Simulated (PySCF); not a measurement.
C3F4O (SMILES O=C(F)C(F)=C(F)F)

Input

```
{"job": {"kind": "nmr", "xc": "PBE0", "basis": "pcSseg-1"}, "charge": 0, "multiplicity": 1}
O      2.244010    -0.566126     0.662629
C      1.308284     0.018044     0.253996
F      1.419878     1.288252    -0.201537
C     -0.086166    -0.455264     0.151337
F     -0.282163    -1.706683     0.585710
C     -1.140227     0.229572    -0.320003
F     -2.357202    -0.253533    -0.383057
F     -1.097356     1.455150    -0.773641
```

Run with:

```sh
OMP_NUM_THREADS=1 python probes_run.py task.json out
```

Geometry: GFN2-xTB.

Method: PBE0/pcSseg-1, SCF density, gas phase, non-relativistic (PySCF).

Predict the electron density and electron localisation function between the atoms.

C–O (1.18 Å): ρ is about 3.6 e/Å³ halfway; the ELF peaks at about 0.85 between the atoms (a multiple bond).
C–F (1.31 Å): the density is about 2.5 e/Å³ at the midpoint; the ELF peaks at about 0.85 between the atoms; a shared but strongly polarised pair.
C–C (1.34 Å): ρ is about 2.3 e/Å³ halfway; the ELF peaks at about 0.95 between the atoms; a multiple bond.
C–F (1.35 Å): ρ is about 2.2 e/Å³ halfway, with its minimum of 1.8 e/Å³ about 0.5 Å from C; the ELF peaks at about 0.85 between the atoms, as expected for a polar covalent bond.

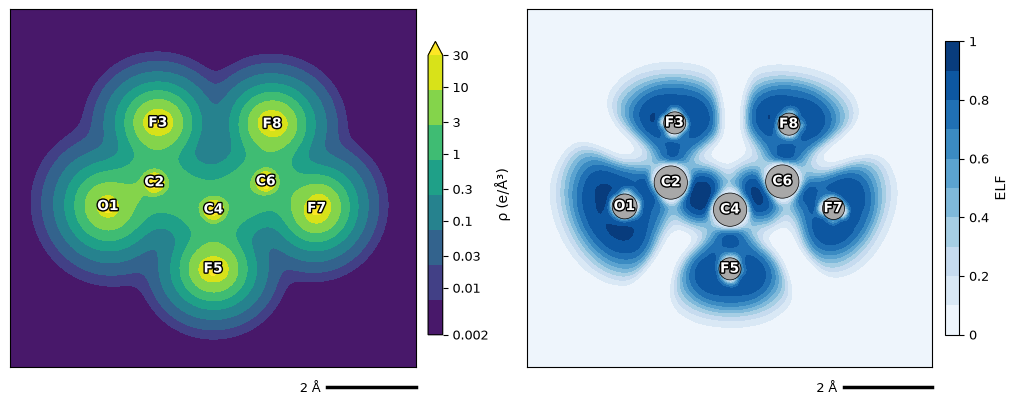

Computed electron density and electron localisation function on the molecular plane, in this order. Grey discs cover the atomic cores in the ELF map. 

Cost: the PBE0/pcSseg-1 NMR shielding run behind this (8 atoms in its input) took 35 s of wall time on one thread (processor not recorded).
